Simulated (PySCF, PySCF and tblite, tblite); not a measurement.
# C5H8OSe: conformers and averaged spectra

Aim: find the conformers of C5H8OSe (`[SeH][C@@H]1CC[C@@H]2O[C@H]12`), weigh them, and average their properties.

Computed with tblite 0.8.0 (tight binding) and PySCF 2.14.0 (DFT, with response routines of our own); each step states its level. Atoms count from 0 throughout.

## Step 1: The molecule as given

15 atoms, charge 0, multiplicity 1; geometry from: UFF geometry.

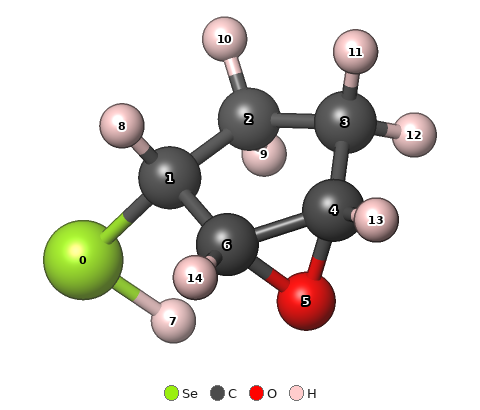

The starting geometry (selenium green, carbon dark grey, oxygen red, hydrogen pink), atoms numbered.

## Step 2: GFN2-xTB relaxation, conformer 1

Job settings and geometry (Å):

```
{"job": {"xc": "GFN2-xTB", "basis": "xTB", "kind": "relax"}, "charge": 0, "multiplicity": 1}
Se     2.495400     0.492200    -1.103800
C      0.544100     0.295100    -0.964700
C     -0.041000     1.184900     0.131500
C     -1.134800     0.363500     0.799300
C     -0.856100    -1.096500     0.458500
O      0.463100    -1.488500     0.737000
C      0.174600    -1.135900    -0.599600
H      2.720600     0.045000     0.351800
H      0.094600     0.533800    -1.935300
H      0.716600     1.463800     0.884500
H     -0.476100     2.116700    -0.311700
H     -2.137700     0.634700     0.415200
H     -1.123900     0.498200     1.920000
H     -1.594600    -1.917600     0.501600
H      0.150900    -1.981300    -1.306300
```

Launch:

```console
> OMP_NUM_THREADS=1 python ens_run.py task.json out
```

The driver reads the study from task.json and runs its stages one after another.

What it wrote:

```text
step      E/eV     max force
  0    -598.51416    1.659
  1    -598.62002    0.851
  2    -598.67295    0.638
  3    -598.69275    0.297
  4    -598.70373    0.324
  5    -598.71533    0.313
  6    -598.72440    0.314
  7    -598.72974    0.179
  8    -598.73228    0.127
  9    -598.73366    0.105
 10    -598.73453    0.081
 11    -598.73514    0.069
 12    -598.73577    0.079
 13    -598.73660    0.104
 14    -598.73767    0.125
 15    -598.73887    0.104
 16    -598.74004    0.094
 17    -598.74117    0.094
 18    -598.74231    0.099
 19    -598.74347    0.095
 20    -598.74468    0.086
 21    -598.74608    0.100
 22    -598.74769    0.114
 23    -598.74922    0.107
 24    -598.75032    0.070
 25    -598.75105    0.062
 26    -598.75168    0.059
 27    -598.75238    0.086
 28    -598.75308    0.070
 29    -598.75362    0.060
 30    -598.75396    0.046
 31    -598.75418    0.040
 32    -598.75418    0.040
 33    -598.75427    0.028
 34    -598.75441    0.025
 35    -598.75447    0.031
 36    -598.75461    0.028
 37    -598.75472    0.029
 38    -598.75485    0.033
 39    -598.75499    0.035
 40    -598.75514    0.035
 41    -598.75528    0.033
 42    -598.75540    0.026
 43    -598.75550    0.023
 44    -598.75559    0.025
 45    -598.75567    0.026
 46    -598.75575    0.024
 47    -598.75583    0.021
 48    -598.75590    0.022
 49    -598.75598    0.022
 50    -598.75605    0.024
 51    -598.75614    0.027
 52    -598.75624    0.025
 53    -598.75636    0.030
 54    -598.75648    0.030
 55    -598.75660    0.024
 56    -598.75670    0.026
 57    -598.75679    0.025
 58    -598.75687    0.026
 59    -598.75694    0.022
 60    -598.75700    0.026
 61    -598.75705    0.022
 62    -598.75711    0.018
 63    -598.75716    0.019
 64    -598.75722    0.020
 65    -598.75727    0.023
 66    -598.75732    0.021
 67    -598.75738    0.018
 68    -598.75744    0.020
 69    -598.75749    0.016
 70    -598.75752    0.012
 71    -598.75754    0.012
 72    -598.75756    0.012
 73    -598.75759    0.011
 74    -598.75761    0.010
 75    -598.75762    0.008
 76    -598.75763    0.009
 77    -598.75763    0.006
 78    -598.75764    0.005
 79    -598.75764    0.003
```

Relaxing gained 0.243 eV and moved the atoms by 0.15 Å on average (rms).

GFN2-xTB relaxation, conformer 2:

Job settings and geometry (Å):

```
{"job": {"xc": "GFN2-xTB", "basis": "xTB", "kind": "relax"}, "charge": 0, "multiplicity": 1}
Se     2.497800     1.055900    -0.142300
C      0.853200     0.216100     0.505800
C      0.413500    -0.941900    -0.381600
C     -1.116900    -0.824500    -0.475000
C     -1.478000     0.574500    -0.016500
O     -0.770300     1.573100    -0.725000
C     -0.285700     1.214600     0.551000
H      3.286700    -0.237900     0.068000
H      1.039100    -0.168500     1.547300
H      0.826800    -0.827700    -1.401400
H      0.714500    -1.922700     0.028400
H     -1.590200    -1.562900     0.230900
H     -1.483900    -1.020100    -1.489500
H     -2.473700     0.892300     0.333100
H     -0.437500     1.987700     1.344800
```

What it wrote:

```text
step      E/eV     max force
  0    -598.44375    1.510
  1    -598.55334    0.695
  2    -598.59530    0.404
  3    -598.61620    0.309
  4    -598.62623    0.299
  5    -598.63695    0.244
  6    -598.64469    0.209
  7    -598.64950    0.179
  8    -598.65193    0.120
  9    -598.65332    0.094
 10    -598.65425    0.076
 11    -598.65492    0.079
 12    -598.65564    0.078
 13    -598.65663    0.109
 14    -598.65790    0.133
 15    -598.65919    0.117
 16    -598.66031    0.117
 17    -598.66136    0.096
 18    -598.66243    0.098
 19    -598.66344    0.103
 20    -598.66427    0.067
 21    -598.66494    0.070
 22    -598.66551    0.066
 23    -598.66597    0.052
 24    -598.66630    0.039
 25    -598.66630    0.039
 26    -598.66643    0.036
 27    -598.66679    0.037
 28    -598.66693    0.040
 29    -598.66733    0.041
 30    -598.66760    0.038
 31    -598.66790    0.053
 32    -598.66815    0.057
 33    -598.66838    0.048
 34    -598.66859    0.034
 35    -598.66880    0.031
 36    -598.66903    0.042
 37    -598.66925    0.050
 38    -598.66948    0.052
 39    -598.66975    0.056
 40    -598.67011    0.060
 41    -598.67056    0.056
 42    -598.67109    0.055
 43    -598.67166    0.054
 44    -598.67227    0.072
 45    -598.67288    0.073
 46    -598.67337    0.062
 47    -598.67370    0.049
 48    -598.67395    0.049
 49    -598.67422    0.050
 50    -598.67448    0.037
 51    -598.67469    0.034
 52    -598.67483    0.026
 53    -598.67493    0.028
 54    -598.67502    0.027
 55    -598.67510    0.023
 56    -598.67517    0.020
 57    -598.67522    0.020
 58    -598.67526    0.018
 59    -598.67531    0.016
 60    -598.67535    0.016
 61    -598.67537    0.011
 62    -598.67538    0.005
 63    -598.67538    0.005
 64    -598.67539    0.005
 65    -598.67539    0.005
 66    -598.67539    0.005
 67    -598.67539    0.006
 68    -598.67540    0.005
 69    -598.67540    0.007
 70    -598.67541    0.007
 71    -598.67542    0.006
 72    -598.67542    0.006
 73    -598.67542    0.006
 74    -598.67543    0.008
 75    -598.67544    0.010
 76    -598.67545    0.009
 77    -598.67545    0.006
 78    -598.67546    0.005
 79    -598.67546    0.005
 80    -598.67546    0.005
 81    -598.67547    0.004
```

Gain 0.232 eV; displacement 0.15 Å root mean square.

**GFN2-xTB relaxation, conformer 3**

Job settings and geometry (Å):

```
{"job": {"xc": "GFN2-xTB", "basis": "xTB", "kind": "relax"}, "charge": 0, "multiplicity": 1}
Se     2.631900     0.258700     0.606800
C      0.939000     0.080800    -0.380000
C      0.012800     1.252200    -0.116600
C     -1.396200     0.665600    -0.005500
C     -1.212300    -0.826400     0.286700
O     -0.354000    -1.081800     1.363000
C      0.199600    -1.171600     0.064800
H      3.165500    -1.037000    -0.001400
H      1.168000    -0.006700    -1.455700
H      0.259600     1.766800     0.836800
H      0.051500     1.991500    -0.951900
H     -1.950800     0.777100    -0.952200
H     -1.974200     1.141100     0.833800
H     -1.979800    -1.604400     0.110000
H      0.434800    -2.198100    -0.260500
```

What it wrote:

```text
step      E/eV     max force
  0    -598.43875    1.336
  1    -598.53520    0.761
  2    -598.58273    0.591
  3    -598.59768    0.311
  4    -598.60772    0.281
  5    -598.61741    0.283
  6    -598.62513    0.290
  7    -598.62987    0.178
  8    -598.63251    0.128
  9    -598.63417    0.104
 10    -598.63534    0.081
 11    -598.63623    0.099
 12    -598.63717    0.112
 13    -598.63844    0.117
 14    -598.64000    0.133
 15    -598.64158    0.107
 16    -598.64292    0.095
 17    -598.64401    0.084
 18    -598.64488    0.080
 19    -598.64551    0.069
 20    -598.64600    0.056
 21    -598.64645    0.050
 22    -598.64686    0.059
 23    -598.64716    0.042
 24    -598.64736    0.040
 25    -598.64754    0.041
 26    -598.64780    0.060
 27    -598.64818    0.079
 28    -598.64867    0.066
 29    -598.64924    0.078
 30    -598.64988    0.077
 31    -598.65063    0.096
 32    -598.65147    0.107
 33    -598.65221    0.066
 34    -598.65273    0.057
 35    -598.65319    0.064
 36    -598.65376    0.095
 37    -598.65442    0.098
 38    -598.65504    0.059
 39    -598.65554    0.054
 40    -598.65592    0.048
 41    -598.65621    0.049
 42    -598.65640    0.028
 43    -598.65640    0.028
 44    -598.65647    0.020
 45    -598.65658    0.016
 46    -598.65661    0.018
 47    -598.65670    0.020
 48    -598.65674    0.017
 49    -598.65677    0.014
 50    -598.65681    0.017
 51    -598.65685    0.017
 52    -598.65689    0.016
 53    -598.65693    0.014
 54    -598.65695    0.014
 55    -598.65698    0.014
 56    -598.65700    0.012
 57    -598.65702    0.011
 58    -598.65704    0.011
 59    -598.65706    0.013
 60    -598.65709    0.016
 61    -598.65712    0.014
 62    -598.65715    0.014
 63    -598.65716    0.011
 64    -598.65718    0.010
 65    -598.65719    0.012
 66    -598.65721    0.011
 67    -598.65723    0.015
 68    -598.65725    0.016
 69    -598.65727    0.015
 70    -598.65731    0.015
 71    -598.65735    0.016
 72    -598.65739    0.015
 73    -598.65743    0.016
 74    -598.65747    0.017
 75    -598.65752    0.021
 76    -598.65759    0.025
 77    -598.65765    0.021
 78    -598.65770    0.017
 79    -598.65775    0.015
 80    -598.65779    0.012
 81    -598.65782    0.014
 82    -598.65784    0.012
 83    -598.65786    0.012
 84    -598.65789    0.012
 85    -598.65790    0.006
 86    -598.65790    0.005
 87    -598.65791    0.003
```

Gain 0.219 eV; displacement 0.16 Å root mean square.

## Step 3: Shieldings, conformer 1: B97-2/pcSseg-1

Job settings and geometry (Å):

```
{"job": {"xc": "B97-2", "basis": "pcSseg-1", "kind": "nmr", "pop": true}, "charge": 0, "multiplicity": 1}
Se     2.477697     0.537893    -1.160828
C      0.520968     0.308312    -0.948483
C     -0.058446     1.170561     0.182769
C     -1.222960     0.360588     0.772497
C     -0.831626    -1.076374     0.499805
O      0.501594    -1.396067     0.782645
C      0.185170    -1.107409    -0.551308
H      2.777532    -0.139245     0.077340
H      0.087479     0.545492    -1.923442
H      0.701937     1.311390     0.952372
H     -0.369669     2.150589    -0.173071
H     -2.159509     0.570630     0.253152
H     -1.357264     0.558822     1.834991
H     -1.552758    -1.871710     0.642196
H      0.295440    -1.915482    -1.262548
```

What it wrote:

```text
coarse grid: 58192 points
cycle   1  E = -2672.2625873872  dE =  1.366e-01  |g| = 8.057e-01  |ddm| = 3.632e+00
cycle   2  E = -2672.1623105069  dE =  1.003e-01  |g| = 9.830e-01  |ddm| = 1.349e+00
cycle   3  E = -2672.3253066875  dE = -1.630e-01  |g| = 2.547e-01  |ddm| = 1.078e+00
cycle   4  E = -2672.3361869479  dE = -1.088e-02  |g| = 5.382e-02  |ddm| = 2.092e-01
cycle   5  E = -2672.3367062591  dE = -5.193e-04  |g| = 1.878e-02  |ddm| = 6.392e-02
cycle   6  E = -2672.3367935132  dE = -8.725e-05  |g| = 4.467e-03  |ddm| = 2.345e-02
cycle   7  E = -2672.3367985720  dE = -5.059e-06  |g| = 1.360e-03  |ddm| = 5.372e-03
final grid: 123304 points
cycle   8  E = -2672.3366739790  dE =  2.553e-07  |g| = 1.785e-03  |ddm| = 3.847e-03
cycle   9  E = -2672.3366731429  dE =  8.360e-07  |g| = 2.551e-03  |ddm| = 3.913e-03
cycle  10  E = -2672.3366747178  dE = -1.575e-06  |g| = 1.902e-04  |ddm| = 2.426e-03
cycle  11  E = -2672.3366747270  dE = -9.229e-09  |g| = 2.693e-05  |ddm| = 2.019e-04
cycle  12  E = -2672.3366747271  dE = -1.082e-10  |g| = 7.770e-06  |ddm| = 2.162e-05
converged SCF energy = -2672.3366747271

GIAO shielding tensors (ppm)
atom      isotropic    diamagn.    paramagn.     s11        s22        s33       span
  0 Se    1741.397    2998.156   -1256.759   1222.964   1665.258   2335.968   1113.004
  1 C      138.696     244.391    -105.695    119.951    143.921    152.215     32.264
  2 C      149.432     245.394     -95.962    117.372    149.563    181.360     63.988
  3 C      154.262     246.442     -92.179    133.244    159.712    169.831     36.587
  4 C      128.699     251.233    -122.534     87.515    125.277    173.304     85.789
  5 O      307.216     397.713     -90.497    162.449    369.859    389.341    226.893
  6 C      127.594     249.399    -121.806     87.978    114.351    180.452     92.474
  7 H       29.318      29.698      -0.380     19.519     28.557     39.878     20.359
  8 H       29.206      30.320      -1.114     24.429     27.793     35.396     10.967
  9 H       30.013      30.204      -0.191     24.474     30.862     34.705     10.231
 10 H       29.651      29.374       0.277     24.792     28.470     35.690     10.899
 11 H       30.326      29.734       0.592     25.583     27.553     37.843     12.260
 12 H       29.730      28.913       0.816     25.588     26.832     36.770     11.183
 13 H       28.599      30.432      -1.832     22.001     25.995     37.802     15.801
 14 H       28.718      30.997      -2.279     22.632     25.933     37.588     14.955
```

Wall time 27 s (1 thread of AMD EPYC 9B45, shared host); peak memory 0.92 GiB.

This run: HOMO -6.15 eV, LUMO 0.29 eV; dipole 2.60 D.

The fields below are evaluated on a grid from the run's orbitals.

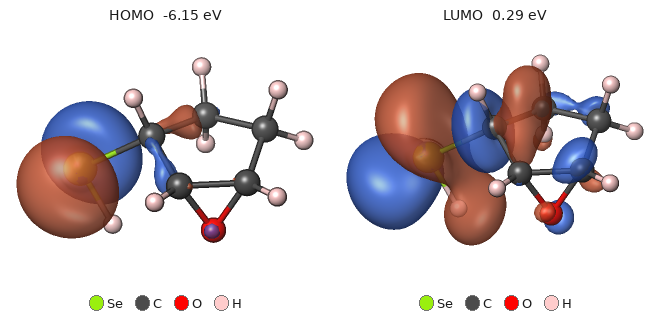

B97-2/pcSseg-1 orbitals near the gap, drawn at the value that encloses 70 % of each; the two colours are the two signs.

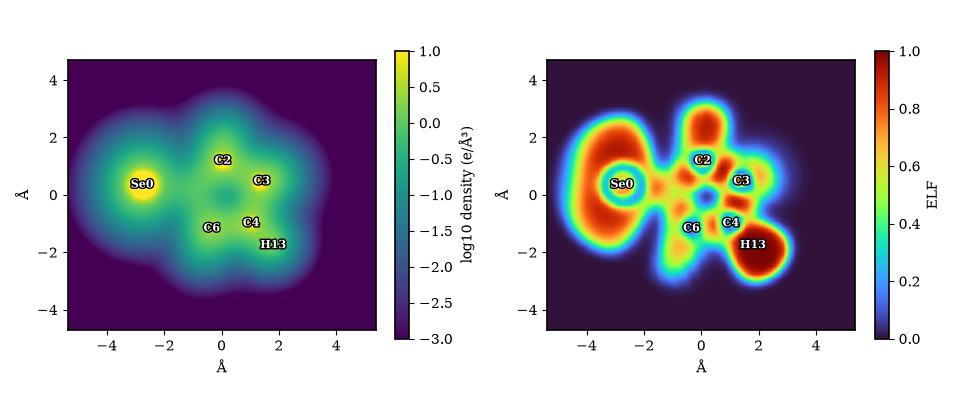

Density (left) and ELF (right) in a plane through or near 6 of the atoms.

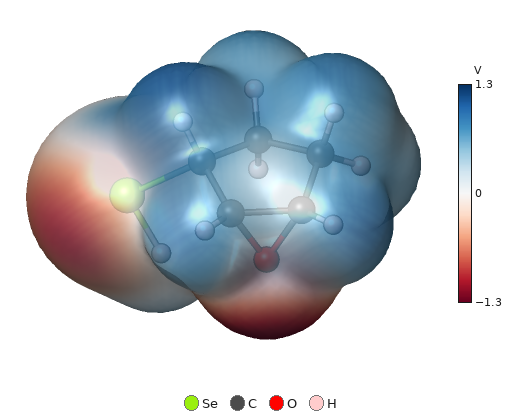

The potential that a unit positive charge feels on the 0.002 e/bohr³ surface, from -1.30 V near O5 to 0.98 V near H8.

## Step 4: Single-point energy, conformer 1: B3LYP/def2-SVP

Changed since step 3:

```diff
@@ -1,2 +1,2 @@
-{"job": {"xc": "B97-2", "basis": "pcSseg-1", "kind": "nmr", "pop": true}, "charge": 0, "multiplicity": 1}
+{"job": {"xc": "B3LYP", "basis": "def2-SVP", "kind": "sp"}, "charge": 0, "multiplicity": 1}
 Se     2.477697     0.537893    -1.160828
```

What it wrote:

```text
coarse grid: 58192 points
cycle   1  E = -2671.5417385661  dE =  2.004e-01  |g| = 6.102e-01  |ddm| = 4.213e+00
cycle   2  E = -2671.4171306419  dE =  1.246e-01  |g| = 1.014e+00  |ddm| = 2.144e+00
cycle   3  E = -2671.6166776836  dE = -1.995e-01  |g| = 1.100e-01  |ddm| = 1.529e+00
cycle   4  E = -2671.6189522032  dE = -2.275e-03  |g| = 4.465e-02  |ddm| = 1.719e-01
cycle   5  E = -2671.6194292946  dE = -4.771e-04  |g| = 1.147e-02  |ddm| = 6.669e-02
cycle   6  E = -2671.6194595458  dE = -3.025e-05  |g| = 5.193e-03  |ddm| = 2.278e-02
cycle   7  E = -2671.6194660172  dE = -6.471e-06  |g| = 5.458e-04  |ddm| = 6.160e-03
final grid: 123304 points
cycle   8  E = -2671.6193645797  dE = -4.026e-08  |g| = 6.515e-04  |ddm| = 3.864e-03
cycle   9  E = -2671.6193644778  dE =  1.018e-07  |g| = 9.063e-04  |ddm| = 2.136e-03
cycle  10  E = -2671.6193646940  dE = -2.162e-07  |g| = 8.119e-05  |ddm| = 1.210e-03
cycle  11  E = -2671.6193646958  dE = -1.825e-09  |g| = 1.954e-05  |ddm| = 1.389e-04
cycle  12  E = -2671.6193646959  dE = -8.458e-11  |g| = 4.353e-06  |ddm| = 2.110e-05
converged SCF energy = -2671.6193646959
```

Wall time 6 s (1 thread of AMD EPYC 9B45, shared host); peak memory 0.72 GiB.

This run: HOMO -6.01 eV, LUMO 0.31 eV; dipole 2.43 D.

## Step 5: Shieldings, conformer 2: B97-2/pcSseg-1

Job settings and geometry (Å):

```
{"job": {"xc": "B97-2", "basis": "pcSseg-1", "kind": "nmr", "pop": false}, "charge": 0, "multiplicity": 1}
Se     2.562822     1.020306     0.000596
C      0.840465     0.180563     0.527438
C      0.373629    -0.896994    -0.458527
C     -1.161366    -0.867046    -0.403105
C     -1.470354     0.574603    -0.054837
O     -0.733519     1.527230    -0.765052
C     -0.273896     1.197284     0.514252
H      3.333103    -0.189979     0.223436
H      0.973790    -0.204470     1.542356
H      0.697459    -0.621617    -1.463083
H      0.782136    -1.876917    -0.217901
H     -1.545510    -1.509779     0.391206
H     -1.607323    -1.170073    -1.349234
H     -2.474581     0.861608     0.231617
H     -0.301267     1.983269     1.258926
```

What it wrote:

```text
coarse grid: 58192 points
cycle   1  E = -2672.2577292610  dE =  1.333e-01  |g| = 8.121e-01  |ddm| = 3.648e+00
cycle   2  E = -2672.1497788102  dE =  1.080e-01  |g| = 1.004e+00  |ddm| = 1.462e+00
cycle   3  E = -2672.3241087798  dE = -1.743e-01  |g| = 2.524e-01  |ddm| = 1.172e+00
cycle   4  E = -2672.3344649562  dE = -1.036e-02  |g| = 5.617e-02  |ddm| = 2.001e-01
cycle   5  E = -2672.3350044199  dE = -5.395e-04  |g| = 1.910e-02  |ddm| = 6.595e-02
cycle   6  E = -2672.3350934930  dE = -8.907e-05  |g| = 4.478e-03  |ddm| = 2.429e-02
cycle   7  E = -2672.3350984002  dE = -4.907e-06  |g| = 1.434e-03  |ddm| = 5.557e-03
final grid: 123304 points
cycle   8  E = -2672.3350799886  dE =  3.946e-07  |g| = 1.953e-03  |ddm| = 3.485e-03
cycle   9  E = -2672.3350789045  dE =  1.084e-06  |g| = 2.842e-03  |ddm| = 4.399e-03
cycle  10  E = -2672.3350809005  dE = -1.996e-06  |g| = 2.045e-04  |ddm| = 2.719e-03
cycle  11  E = -2672.3350809111  dE = -1.060e-08  |g| = 2.405e-05  |ddm| = 2.132e-04
cycle  12  E = -2672.3350809112  dE = -7.094e-11  |g| = 8.177e-06  |ddm| = 2.041e-05
converged SCF energy = -2672.3350809112

GIAO shielding tensors (ppm)
atom      isotropic    diamagn.    paramagn.     s11        s22        s33       span
  0 Se    1704.606    2998.030   -1293.423   1181.227   1685.190   2247.403   1066.176
  1 C      139.604     244.421    -104.817    117.563    148.103    153.145     35.582
  2 C      149.630     245.800     -96.170    118.689    148.275    181.925     63.236
  3 C      154.529     246.364     -91.835    134.157    159.304    170.125     35.969
  4 C      130.845     251.469    -120.623     87.322    124.962    180.252     92.931
  5 O      308.123     397.302     -89.178    163.128    372.833    388.408    225.280
  6 C      130.711     248.765    -118.053     89.253    119.696    183.185     93.932
  7 H       29.695      29.552       0.143     20.349     26.803     41.933     21.584
  8 H       28.513      30.587      -2.074     22.301     28.924     34.313     12.012
  9 H       29.756      29.834      -0.078     24.661     29.955     34.653      9.992
 10 H       29.982      30.088      -0.105     24.806     29.236     35.904     11.097
 11 H       30.353      29.840       0.514     25.682     27.586     37.791     12.109
 12 H       29.738      28.737       1.000     25.513     26.867     36.833     11.320
 13 H       28.637      30.231      -1.594     21.987     25.914     38.009     16.022
 14 H       28.758      30.450      -1.692     22.135     26.175     37.963     15.828
```

Run time: 16 s. Hardware: 1 thread of AMD EPYC 9B45, shared host; peak memory 1.1 GiB.

In short: HOMO -6.18 eV, LUMO 0.18 eV; dipole 3.07 D.

## Step 6: Single-point energy, conformer 2: B3LYP/def2-SVP

Changed since step 5:

```diff
@@ -1,2 +1,2 @@
-{"job": {"xc": "B97-2", "basis": "pcSseg-1", "kind": "nmr", "pop": false}, "charge": 0, "multiplicity": 1}
+{"job": {"xc": "B3LYP", "basis": "def2-SVP", "kind": "sp"}, "charge": 0, "multiplicity": 1}
 Se     2.562822     1.020306     0.000596
```

What it wrote:

```text
coarse grid: 58192 points
cycle   1  E = -2671.5365774720  dE =  1.973e-01  |g| = 6.205e-01  |ddm| = 4.245e+00
cycle   2  E = -2671.4021279448  dE =  1.344e-01  |g| = 1.041e+00  |ddm| = 2.386e+00
cycle   3  E = -2671.6153323096  dE = -2.132e-01  |g| = 1.076e-01  |ddm| = 1.740e+00
cycle   4  E = -2671.6173375963  dE = -2.005e-03  |g| = 4.679e-02  |ddm| = 1.609e-01
cycle   5  E = -2671.6178550156  dE = -5.174e-04  |g| = 1.145e-02  |ddm| = 6.861e-02
cycle   6  E = -2671.6178846357  dE = -2.962e-05  |g| = 5.097e-03  |ddm| = 2.252e-02
cycle   7  E = -2671.6178910295  dE = -6.394e-06  |g| = 4.722e-04  |ddm| = 6.178e-03
final grid: 123304 points
cycle   8  E = -2671.6178807435  dE = -2.192e-08  |g| = 5.735e-04  |ddm| = 3.195e-03
cycle   9  E = -2671.6178806640  dE =  7.946e-08  |g| = 8.131e-04  |ddm| = 1.821e-03
cycle  10  E = -2671.6178808303  dE = -1.663e-07  |g| = 6.909e-05  |ddm| = 1.019e-03
cycle  11  E = -2671.6178808316  dE = -1.310e-09  |g| = 1.741e-05  |ddm| = 1.245e-04
cycle  12  E = -2671.6178808316  dE = -3.547e-11  |g| = 3.011e-06  |ddm| = 1.992e-05
converged SCF energy = -2671.6178808316
```

Run time: 5.6 s. Hardware: 1 thread of AMD EPYC 9B45, shared host; peak memory 0.74 GiB.

Key values: HOMO -6.04 eV, LUMO 0.19 eV; dipole 2.86 D.

(Continued in part 2 of 3.)
